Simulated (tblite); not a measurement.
**Geometry relaxation, with input and output: C$_{4}$H$_{10}$Ge$_{2}$ (part 2 of 2)**

Continued. System: C$_{4}$H$_{10}$Ge$_{2}$, SMILES CC#[C][GeH2][CH2][GeH3]. Method: GFN2-xTB geometry optimisation, gas phase (tblite 0.8.0). It belongs to a series of runs on one base structure; here: H on Ge replaced by propynyl.

Geometry of the input (Å):
```
C  3.1708  1.2777  -0.2348
C  2.0466  0.3351  -0.1833
C  1.1447  -0.4543  -0.1200
Ge -0.3097  -1.6648  -0.0508
C  -1.9811  -0.7248  -0.3330
Ge -2.2444  0.5947  1.0629
H  3.9847  0.9343  0.4207
H  2.8208  2.2825  0.1103
H  3.5353  1.3502  -1.2768
H  -0.1342  -2.7551  -1.1331
H  -0.3433  -2.3469  1.3519
H  -1.9485  -0.2157  -1.3229
H  -2.8267  -1.4441  -0.3178
H  -3.5734  1.3404  0.8285
H  -2.2786  -0.1115  2.4419
H  -1.0705  1.6112  1.0534
```

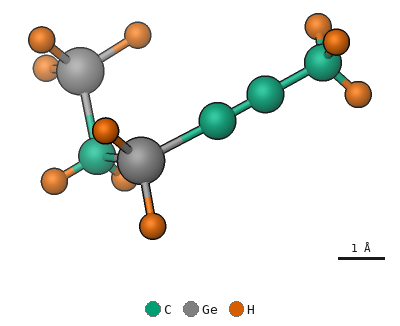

Fig. 1: The geometry at step 28 of the log (ball-and-stick view, seen at a tilt).

**Trajectory as extended XYZ, continued**
```
16
Properties=species:S:1:pos:R:3:forces:R:3 step=19 energy=-474.04294
C     3.1504    1.2669   -0.2335   -0.0140  -0.0070   0.0000
C     2.0606    0.3171   -0.1751   -0.0030  -0.0120  -0.0020
C     1.1631   -0.4875   -0.1278    0.0060  -0.0010  -0.0050
Ge   -0.2948   -1.6916   -0.0562    0.0580   0.0210  -0.0010
C    -1.9848   -0.7211   -0.3427   -0.0140   0.0070   0.0020
Ge   -2.2568    0.6155    1.0669   -0.0120   0.0210   0.0210
H     3.9655    0.9381    0.4103    0.0030  -0.0050   0.0050
H     2.8108    2.2476    0.0992   -0.0080  -0.0040  -0.0010
H     3.5180    1.3474   -1.2562    0.0010   0.0030  -0.0040
H    -0.0789   -2.7556   -1.1033   -0.0150   0.0050  -0.0070
H    -0.2769   -2.3560    1.2909    0.0030  -0.0190   0.0020
H    -1.9716   -0.2352   -1.3182    0.0210   0.0140  -0.0030
H    -2.8141   -1.4278   -0.3496   -0.0180  -0.0110   0.0170
H    -3.5465    1.3649    0.8870    0.0190  -0.0240  -0.0130
H    -2.3026   -0.0313    2.4151   -0.0080   0.0120  -0.0090
H    -1.1489    1.6172    1.0903   -0.0160   0.0020  -0.0030
16
Properties=species:S:1:pos:R:3:forces:R:3 step=20 energy=-474.04318
C     3.1505    1.2661   -0.2335   -0.0160  -0.0020  -0.0010
C     2.0618    0.3152   -0.1755   -0.0080  -0.0130  -0.0040
C     1.1627   -0.4878   -0.1301    0.0160  -0.0010   0.0000
Ge   -0.2933   -1.6933   -0.0566    0.0470   0.0310  -0.0040
C    -1.9830   -0.7218   -0.3406   -0.0310   0.0190  -0.0040
Ge   -2.2579    0.6166    1.0671   -0.0140   0.0190   0.0220
H     3.9661    0.9388    0.4105    0.0010  -0.0060   0.0050
H     2.8087    2.2461    0.0993   -0.0040  -0.0050  -0.0010
H     3.5180    1.3476   -1.2560    0.0020   0.0020  -0.0040
H    -0.0784   -2.7552   -1.1052   -0.0150   0.0000  -0.0110
H    -0.2749   -2.3584    1.2892    0.0050  -0.0240   0.0120
H    -1.9685   -0.2339   -1.3155    0.0140   0.0000   0.0010
H    -2.8145   -1.4267   -0.3470   -0.0040  -0.0070   0.0080
H    -3.5483    1.3656    0.8858    0.0240  -0.0310  -0.0150
H    -2.3051   -0.0298    2.4153   -0.0070   0.0140  -0.0060
H    -1.1517    1.6198    1.0898   -0.0110   0.0030   0.0000
16
Properties=species:S:1:pos:R:3:forces:R:3 step=22 energy=-474.04355
C     3.1502    1.2648   -0.2334    0.0020   0.0090  -0.0030
C     2.0638    0.3121   -0.1765    0.0030   0.0040  -0.0060
C     1.1629   -0.4885   -0.1335    0.0240  -0.0080   0.0080
Ge   -0.2897   -1.6947   -0.0573   -0.0190   0.0160   0.0010
C    -1.9814   -0.7220   -0.3371   -0.0190   0.0210   0.0010
Ge   -2.2600    0.6189    1.0683    0.0020  -0.0020   0.0050
H     3.9669    0.9397    0.4108   -0.0070  -0.0050   0.0010
H     2.8052    2.2436    0.0994   -0.0010  -0.0010   0.0010
H     3.5180    1.3481   -1.2559    0.0020   0.0000  -0.0010
H    -0.0784   -2.7546   -1.1087   -0.0150   0.0000  -0.0110
H    -0.2712   -2.3633    1.2871    0.0120  -0.0200   0.0090
H    -1.9631   -0.2321   -1.3113   -0.0020  -0.0140   0.0030
H    -2.8150   -1.4252   -0.3427    0.0170   0.0020  -0.0080
H    -3.5499    1.3650    0.8832    0.0070  -0.0230  -0.0170
H    -2.3092   -0.0268    2.4156   -0.0050   0.0130   0.0110
H    -1.1566    1.6241    1.0891   -0.0010   0.0090   0.0060
16
Properties=species:S:1:pos:R:3:forces:R:3 step=23 energy=-474.04367
C     3.1502    1.2645   -0.2334    0.0110   0.0090  -0.0030
C     2.0646    0.3113   -0.1769    0.0090   0.0100  -0.0060
C     1.1636   -0.4891   -0.1343    0.0180  -0.0130   0.0090
Ge   -0.2888   -1.6945   -0.0575   -0.0380   0.0000   0.0070
C    -1.9816   -0.7213   -0.3360   -0.0010   0.0120   0.0060
Ge   -2.2607    0.6196    1.0689    0.0110  -0.0080  -0.0020
H     3.9669    0.9397    0.4110   -0.0080  -0.0030  -0.0010
H     2.8041    2.2429    0.0994    0.0000   0.0030   0.0020
H     3.5181    1.3483   -1.2558    0.0030   0.0010   0.0000
H    -0.0789   -2.7544   -1.1100   -0.0150   0.0060  -0.0060
H    -0.2698   -2.3654    1.2867    0.0130  -0.0130  -0.0010
H    -1.9616   -0.2319   -1.3101   -0.0090  -0.0110  -0.0020
H    -2.8148   -1.4249   -0.3417    0.0160   0.0030  -0.0110
H    -3.5500    1.3640    0.8819   -0.0060  -0.0150  -0.0170
H    -2.3106   -0.0254    2.4159   -0.0040   0.0110   0.0170
H    -1.1582    1.6255    1.0890    0.0010   0.0100   0.0070
16
Properties=species:S:1:pos:R:3:forces:R:3 step=24 energy=-474.04383
C     3.1502    1.2644   -0.2336    0.0150   0.0060  -0.0030
C     2.0655    0.3105   -0.1775    0.0090   0.0120  -0.0060
C     1.1648   -0.4900   -0.1349    0.0090  -0.0190   0.0110
Ge   -0.2885   -1.6942   -0.0576   -0.0420  -0.0170   0.0120
C    -1.9818   -0.7204   -0.3346    0.0200  -0.0010   0.0100
Ge   -2.2612    0.6203    1.0695    0.0170  -0.0090  -0.0040
H     3.9668    0.9397    0.4111   -0.0070   0.0000  -0.0020
H     2.8028    2.2420    0.0995    0.0020   0.0070   0.0030
H     3.5182    1.3485   -1.2559    0.0050   0.0030  -0.0010
H    -0.0798   -2.7540   -1.1116   -0.0170   0.0140   0.0000
H    -0.2679   -2.3681    1.2863    0.0120  -0.0050  -0.0120
H    -1.9600   -0.2318   -1.3089   -0.0150  -0.0050  -0.0080
H    -2.8144   -1.4244   -0.3407    0.0110   0.0010  -0.0120
H    -3.5502    1.3626    0.8801   -0.0190  -0.0060  -0.0170
H    -2.3123   -0.0236    2.4166   -0.0030   0.0090   0.0220
H    -1.1600    1.6274    1.0892    0.0030   0.0100   0.0080
16
Properties=species:S:1:pos:R:3:forces:R:3 step=26 energy=-474.04424
C     3.1510    1.2645   -0.2341   -0.0010  -0.0060  -0.0020
C     2.0682    0.3083   -0.1797   -0.0100  -0.0010  -0.0020
C     1.1689   -0.4938   -0.1365   -0.0110  -0.0240   0.0130
Ge   -0.2890   -1.6947   -0.0572    0.0070  -0.0320   0.0110
C    -1.9809   -0.7182   -0.3304    0.0420  -0.0240   0.0010
Ge   -2.2620    0.6221    1.0714    0.0080   0.0040   0.0020
H     3.9664    0.9397    0.4117    0.0030   0.0070  -0.0020
H     2.7991    2.2401    0.1000    0.0120   0.0120   0.0000
H     3.5191    1.3493   -1.2562    0.0110   0.0100   0.0000
H    -0.0834   -2.7518   -1.1163   -0.0220   0.0230   0.0100
H    -0.2614   -2.3765    1.2839    0.0050   0.0080  -0.0240
H    -1.9560   -0.2317   -1.3053   -0.0220   0.0070  -0.0140
H    -2.8124   -1.4229   -0.3381   -0.0030  -0.0020  -0.0090
H    -3.5524    1.3583    0.8737   -0.0300   0.0050  -0.0130
H    -2.3175   -0.0175    2.4201    0.0020   0.0070   0.0200
H    -1.1653    1.6339    1.0901    0.0070   0.0060   0.0100
16
Properties=species:S:1:pos:R:3:forces:R:3 step=27 energy=-474.04449
C     3.1515    1.2644   -0.2345   -0.0150  -0.0110  -0.0010
C     2.0697    0.3066   -0.1812   -0.0210  -0.0110   0.0000
C     1.1713   -0.4967   -0.1372   -0.0130  -0.0180   0.0140
Ge   -0.2893   -1.6959   -0.0566    0.0420  -0.0230   0.0030
C    -1.9792   -0.7175   -0.3277    0.0330  -0.0260  -0.0090
Ge   -2.2624    0.6234    1.0726   -0.0060   0.0110   0.0050
H     3.9663    0.9400    0.4120    0.0070   0.0090  -0.0020
H     2.7970    2.2390    0.1003    0.0190   0.0090  -0.0040
H     3.5200    1.3501   -1.2563    0.0120   0.0120   0.0020
H    -0.0864   -2.7498   -1.1192   -0.0230   0.0190   0.0080
H    -0.2570   -2.3818    1.2817    0.0000   0.0080  -0.0180
H    -1.9539   -0.2315   -1.3031   -0.0200   0.0090  -0.0090
H    -2.8110   -1.4218   -0.3367   -0.0050  -0.0020  -0.0050
H    -3.5547    1.3558    0.8692   -0.0230   0.0040  -0.0090
H    -2.3209   -0.0134    2.4230    0.0050   0.0090   0.0140
H    -1.1685    1.6383    1.0910    0.0080   0.0040   0.0110
16
Properties=species:S:1:pos:R:3:forces:R:3 step=28 energy=-474.04474
C     3.1517    1.2641   -0.2350   -0.0240  -0.0120   0.0000
C     2.0708    0.3047   -0.1828   -0.0250  -0.0160   0.0030
C     1.1736   -0.5001   -0.1377   -0.0070  -0.0070   0.0140
Ge   -0.2888   -1.6977   -0.0561    0.0610  -0.0070  -0.0070
C    -1.9769   -0.7172   -0.3250    0.0150  -0.0200  -0.0160
Ge   -2.2629    0.6249    1.0739   -0.0190   0.0120   0.0030
H     3.9662    0.9404    0.4123    0.0070   0.0090  -0.0030
H     2.7952    2.2380    0.1005    0.0220   0.0020  -0.0070
H     3.5211    1.3512   -1.2564    0.0090   0.0110   0.0060
H    -0.0899   -2.7473   -1.1221   -0.0200   0.0060  -0.0010
H    -0.2525   -2.3872    1.2791   -0.0040   0.0030  -0.0040
H    -1.9521   -0.2312   -1.3008   -0.0140   0.0070   0.0010
H    -2.8096   -1.4207   -0.3353   -0.0010  -0.0020   0.0000
H    -3.5575    1.3531    0.8642   -0.0120   0.0010  -0.0040
H    -2.3243   -0.0090    2.4262    0.0080   0.0110   0.0050
H    -1.1718    1.6430    1.0920    0.0070   0.0010   0.0120
16
Properties=species:S:1:pos:R:3:forces:R:3 step=29 energy=-474.04494
C     3.1515    1.2636   -0.2353   -0.0210  -0.0080   0.0010
C     2.0713    0.3031   -0.1840   -0.0180  -0.0100   0.0050
C     1.1752   -0.5031   -0.1378    0.0010   0.0030   0.0120
Ge   -0.2875   -1.6994   -0.0557    0.0500   0.0060  -0.0140
C    -1.9745   -0.7174   -0.3230   -0.0020  -0.0080  -0.0150
Ge   -2.2636    0.6262    1.0750   -0.0230   0.0060  -0.0040
H     3.9663    0.9410    0.4124    0.0020   0.0060  -0.0050
H     2.7943    2.2373    0.1005    0.0190  -0.0030  -0.0090
H     3.5222    1.3523   -1.2563    0.0040   0.0060   0.0090
H    -0.0932   -2.7452   -1.1244   -0.0140  -0.0080  -0.0120
H    -0.2489   -2.3914    1.2769   -0.0070  -0.0020   0.0080
H    -1.9510   -0.2309   -1.2991   -0.0060   0.0040   0.0100
H    -2.8085   -1.4198   -0.3342    0.0050  -0.0020   0.0050
H    -3.5601    1.3510    0.8601   -0.0030  -0.0010   0.0000
H    -2.3269   -0.0052    2.4289    0.0090   0.0140  -0.0030
H    -1.1742    1.6467    1.0931    0.0030  -0.0020   0.0120
16
Properties=species:S:1:pos:R:3:forces:R:3 step=31 energy=-474.04514
C     3.1506    1.2628   -0.2356    0.0040   0.0040   0.0010
C     2.0712    0.3019   -0.1847    0.0050   0.0090   0.0050
C     1.1766   -0.5055   -0.1370    0.0080   0.0060   0.0070
Ge   -0.2847   -1.7005   -0.0559   -0.0040   0.0020  -0.0090
C    -1.9726   -0.7178   -0.3220   -0.0040   0.0030   0.0020
Ge   -2.2649    0.6274    1.0755   -0.0070  -0.0050  -0.0110
H     3.9662    0.9417    0.4121   -0.0030  -0.0010  -0.0030
H     2.7946    2.2368    0.1001    0.0060   0.0010  -0.0040
H     3.5232    1.3534   -1.2557   -0.0040  -0.0020   0.0030
H    -0.0966   -2.7439   -1.1268   -0.0050  -0.0180  -0.0190
H    -0.2466   -2.3946    1.2755   -0.0060  -0.0030   0.0080
H    -1.9508   -0.2304   -1.2976    0.0020   0.0030   0.0080
H    -2.8073   -1.4194   -0.3333    0.0100  -0.0060   0.0080
H    -3.5624    1.3493    0.8569   -0.0030   0.0020   0.0020
H    -2.3283   -0.0015    2.4309    0.0060   0.0140  -0.0070
H    -1.1759    1.6492    1.0947   -0.0060  -0.0070   0.0100
16
Properties=species:S:1:pos:R:3:forces:R:3 step=32 energy=-474.04519
C     3.1504    1.2627   -0.2356    0.0120   0.0070   0.0010
C     2.0712    0.3018   -0.1847    0.0100   0.0120   0.0040
C     1.1771   -0.5059   -0.1365    0.0050   0.0030   0.0050
Ge   -0.2839   -1.7007   -0.0562   -0.0190  -0.0070  -0.0040
C    -1.9723   -0.7178   -0.3218    0.0020   0.0030   0.0080
Ge   -2.2655    0.6276    1.0753    0.0010  -0.0040  -0.0090
H     3.9661    0.9419    0.4119   -0.0010  -0.0040   0.0000
H     2.7950    2.2368    0.0999    0.0010   0.0060  -0.0010
H     3.5234    1.3536   -1.2555   -0.0040  -0.0040  -0.0020
H    -0.0976   -2.7441   -1.1278   -0.0030  -0.0140  -0.0150
H    -0.2463   -2.3954    1.2755   -0.0060   0.0000   0.0010
H    -1.9508   -0.2302   -1.2971    0.0020   0.0030   0.0030
H    -2.8067   -1.4196   -0.3329    0.0090  -0.0090   0.0070
H    -3.5629    1.3489    0.8562   -0.0050   0.0040   0.0020
H    -2.3284   -0.0003    2.4311    0.0040   0.0120  -0.0060
H    -1.1764    1.6495    1.0954   -0.0080  -0.0080   0.0070
16
Properties=species:S:1:pos:R:3:forces:R:3 step=33 energy=-474.04525
C     3.1504    1.2627   -0.2356    0.0160   0.0090   0.0010
C     2.0714    0.3019   -0.1846    0.0100   0.0120   0.0040
C     1.1778   -0.5063   -0.1360    0.0010  -0.0010   0.0020
Ge   -0.2832   -1.7010   -0.0567   -0.0240  -0.0130   0.0010
C    -1.9718   -0.7178   -0.3214    0.0070   0.0010   0.0110
Ge   -2.2662    0.6278    1.0749    0.0060  -0.0010  -0.0030
H     3.9660    0.9420    0.4118    0.0030  -0.0050   0.0030
H     2.7954    2.2367    0.0996   -0.0030   0.0110   0.0020
H     3.5235    1.3538   -1.2553   -0.0030  -0.0060  -0.0080
H    -0.0989   -2.7446   -1.1294   -0.0010  -0.0070  -0.0080
H    -0.2459   -2.3964    1.2754   -0.0060   0.0030  -0.0080
H    -1.9506   -0.2299   -1.2964    0.0020   0.0030  -0.0030
H    -2.8059   -1.4199   -0.3323    0.0050  -0.0100   0.0050
H    -3.5637    1.3485    0.8554   -0.0060   0.0040   0.0010
H    -2.3285    0.0016    2.4314    0.0020   0.0080  -0.0040
H    -1.1772    1.6500    1.0964   -0.0090  -0.0070   0.0040
16
Properties=species:S:1:pos:R:3:forces:R:3 step=34 energy=-474.04531
C     3.1506    1.2628   -0.2357    0.0130   0.0070   0.0010
C     2.0718    0.3019   -0.1846    0.0050   0.0070   0.0040
C     1.1788   -0.5069   -0.1354   -0.0020  -0.0040   0.0000
Ge   -0.2829   -1.7017   -0.0572   -0.0160  -0.0140   0.0020
C    -1.9712   -0.7178   -0.3207    0.0070  -0.0010   0.0090
Ge   -2.2669    0.6280    1.0746    0.0060   0.0040   0.0040
H     3.9660    0.9420    0.4117    0.0060  -0.0050   0.0060
H     2.7956    2.2369    0.0993   -0.0040   0.0130   0.0040
H     3.5236    1.3540   -1.2552   -0.0010  -0.0060  -0.0120
H    -0.1004   -2.7451   -1.1314   -0.0010   0.0000   0.0000
H    -0.2453   -2.3978    1.2750   -0.0060   0.0040  -0.0130
H    -1.9503   -0.2295   -1.2955    0.0010   0.0010  -0.0050
H    -2.8049   -1.4202   -0.3314    0.0030  -0.0100   0.0030
H    -3.5648    1.3481    0.8543   -0.0040   0.0030   0.0000
H    -2.3288    0.0038    2.4317    0.0000   0.0040  -0.0010
H    -1.1785    1.6505    1.0975   -0.0080  -0.0040   0.0000
16
Properties=species:S:1:pos:R:3:forces:R:3 step=36 energy=-474.04537
C     3.1512    1.2632   -0.2357    0.0000   0.0010   0.0010
C     2.0722    0.3019   -0.1844   -0.0030  -0.0010   0.0040
C     1.1797   -0.5077   -0.1350    0.0000  -0.0010  -0.0030
Ge   -0.2829   -1.7029   -0.0577    0.0050   0.0010  -0.0030
C    -1.9703   -0.7179   -0.3197   -0.0010  -0.0010   0.0000
Ge   -2.2676    0.6285    1.0745   -0.0020   0.0040   0.0060
H     3.9664    0.9419    0.4119    0.0050   0.0000   0.0020
H     2.7956    2.2374    0.0992    0.0030   0.0050   0.0010
H     3.5237    1.3539   -1.2557   -0.0010  -0.0050  -0.0040
H    -0.1018   -2.7455   -1.1334    0.0000   0.0040   0.0040
H    -0.2449   -2.3992    1.2739   -0.0060   0.0000  -0.0090
H    -1.9497   -0.2291   -1.2945    0.0000  -0.0040  -0.0010
H    -2.8037   -1.4209   -0.3302    0.0020  -0.0050   0.0010
H    -3.5661    1.3477    0.8531    0.0020   0.0000   0.0000
H    -2.3293    0.0063    2.4321   -0.0030  -0.0010   0.0030
H    -1.1801    1.6512    1.0985   -0.0010   0.0030  -0.0030
16
Properties=species:S:1:pos:R:3:forces:R:3 step=37 energy=-474.04538
C     3.1514    1.2634   -0.2356   -0.0030  -0.0010   0.0010
C     2.0722    0.3020   -0.1842   -0.0020  -0.0010   0.0040
C     1.1798   -0.5078   -0.1351    0.0020   0.0010  -0.0030
Ge   -0.2829   -1.7031   -0.0578    0.0060   0.0060  -0.0040
C    -1.9702   -0.7179   -0.3195   -0.0020   0.0000  -0.0010
Ge   -2.2676    0.6287    1.0746   -0.0030   0.0010   0.0030
H     3.9666    0.9418    0.4120    0.0020   0.0020  -0.0010
H     2.7956    2.2376    0.0993    0.0050   0.0000  -0.0010
H     3.5237    1.3537   -1.2559   -0.0020  -0.0040   0.0010
H    -0.1020   -2.7455   -1.1335    0.0000   0.0020   0.0030
H    -0.2450   -2.3993    1.2735   -0.0050  -0.0020  -0.0050
H    -1.9496   -0.2292   -1.2944    0.0000  -0.0050   0.0010
H    -2.8035   -1.4211   -0.3301    0.0030  -0.0030   0.0010
H    -3.5663    1.3477    0.8530    0.0020   0.0000   0.0000
H    -2.3294    0.0065    2.4322   -0.0030  -0.0010   0.0040
H    -1.1803    1.6513    1.0986    0.0010   0.0050  -0.0030
```

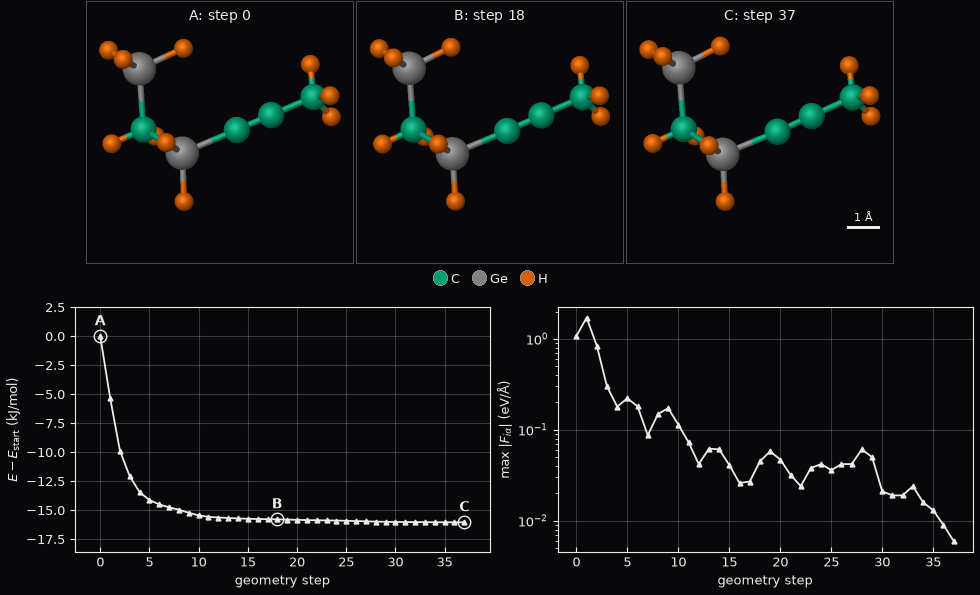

Fig. 2: Frames of the relaxation (ball-and-stick view, seen at a tilt) above the curves, on which the letters mark them (steps are counted from 0).

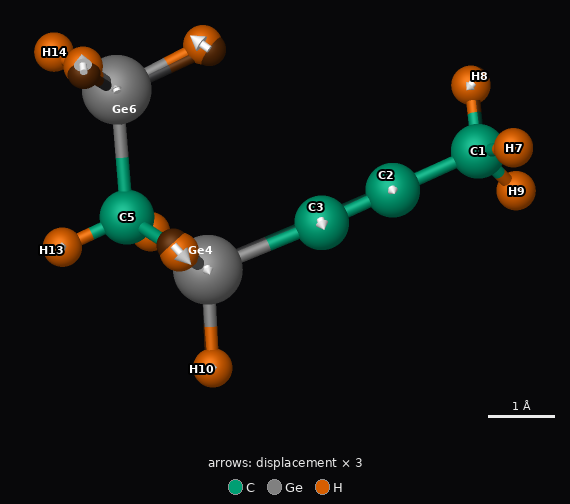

Fig. 3: Start (faint) and end (solid) with the displacements as white arrows, magnified 3 times (ball-and-stick view, seen at a tilt). The two geometries are laid on each other by the best rigid fit. The energy falls by 16.0 kJ/mol in 37 geometry steps. The largest force component goes from 1.1 to 0.006 eV/Å. H11 moves most after the best rigid fit: 0.14 Å. Largest moves by element: H 0.14 Å, C 0.07 Å, Ge 0.05 Å. Among the contacts that change: Ge4–H11 1.560 → 1.503 Å, Ge6–H15 1.550 → 1.495 Å, Ge6–H14 1.542 → 1.501 Å, Ge4–H10 1.546 → 1.509 Å. Among the angles that change: C5–Ge4–H11 108.9° → 111.8°, H14–Ge6–H15 109.7° → 107.3°, Ge4–C5–Ge6 110.0° → 112.2°. (Atoms are counted from 1 in the order of the input.)

**Key numbers**

| quantity | value |
| --- | --- |
| outcome | converged |
| total energy | −474.0454 eV |
| peak memory | 0.18 GiB |

The GFN2-xTB geometry optimisation behind this (16 atoms in its input) took 0.25 s of wall time on one thread of Arm Neoverse V1. The host was shared with other jobs, which can slow a run.
